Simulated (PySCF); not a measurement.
## Electronic structure of CH7BClFSi2 in real space

Input file:

```
{"job": {"kind": "nmr", "xc": "PBE0", "basis": "pcSseg-1"}, "charge": 0, "multiplicity": 1}
Si    -0.123119     0.522739    -0.741562
C      0.726705     0.692985    -2.378641
Cl    -2.052951    -0.269650    -0.998029
B      0.184625    -0.893196     0.593327
Si    -0.365980    -0.628886     2.508010
F     -0.296243     2.016606    -0.122184
H      1.755870     1.058429    -2.236562
H      0.768152    -0.279131    -2.891539
H      0.189601     1.410401    -3.017194
H      0.573028    -1.972539     0.212920
H     -1.052258    -1.823556     3.090365
H     -1.219335     0.577234     2.727161
H      0.919964    -0.425499     3.259617
```

Launched as:

```sh
OMP_NUM_THREADS=1 python cluster_run.py task.json out
```

Geometry: PBE0-D3(BJ)/def2-SVP.

Computed with PBE0/pcSseg-1, SCF density, gas phase, non-relativistic (PySCF 2.14.0).

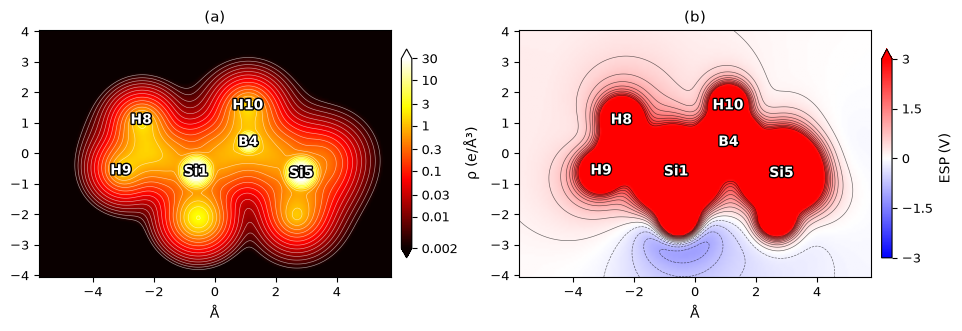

Figure 1. (a) total electron density; (b) electrostatic potential on the plane of atoms Si1, B4 and Si5.

> Read the bonding off the picture.

Atoms in the plane: Si, B and H.
Si–B (1.97 Å): the density is about 0.85 e/Å³ at the midpoint.
B–H (1.21 Å): ρ is about 1.2 e/Å³ halfway.
In this plane, outside the dense part of the molecule, the potential is most negative (−1.1 V) near F6, which lies off the plane.

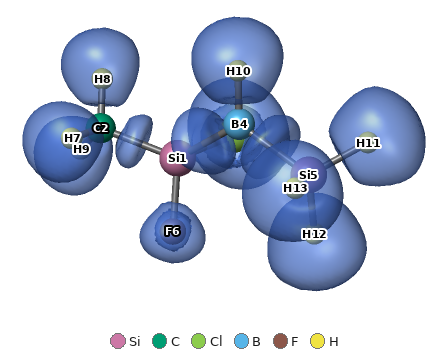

Figure 2. Isosurface of the ELF at 0.8 (blue), seen at a tilt. Core shells and regions of very low density are left out.

> Where are the electrons localised?

The ELF exceeds this value in two regions between bonded B–Si atoms (shared pairs), one region between bonded C–Si atoms (shared pairs), seven regions around hydrogen nuclei, one region on Cl in which the atom's valence shell and bonds are merged and one region wrapped around F (its lone pairs, merged into a ring or cap). Profiles from the grid: Si–F (1.63 Å): the ELF peaks at about 0.85 in the valence shell of F, 0.6 Å from its nucleus, and is about 0.50 at the midpoint. C–Si (1.85 Å): the ELF peaks at about 0.95 between the atoms, as expected for a shared electron pair.

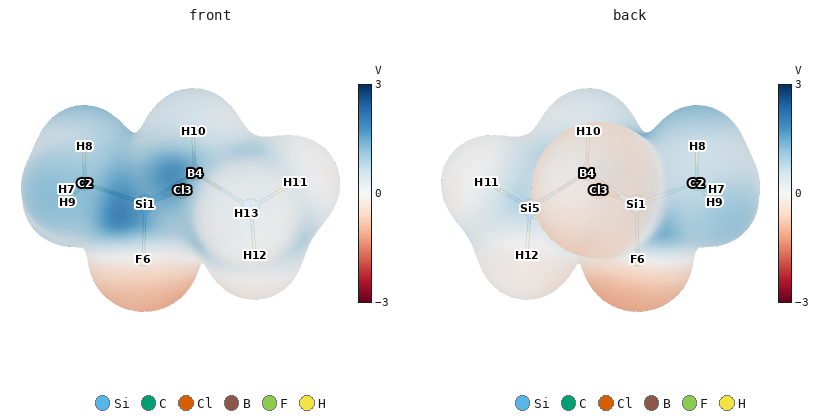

Figure 3. The electrostatic potential painted on the density surface at 0.002 e/bohr³, seen from the front and from behind; the colour scale runs from red (negative) to blue (positive).

> Which sites attract a positive test charge, and which a negative one?

A positive charge is drawn to the negative regions and a negative charge to the positive ones. The most negative region (about −1.0 V) lies over F6, the most positive (about +2.0 V) over Si1 and B4.

The PBE0/pcSseg-1 NMR shielding run behind this (13 atoms in its input) needed 24 s (wall time) on one thread of Arm Neoverse V2, with a peak memory of 0.88 GiB. The host was shared, so the time is rough.
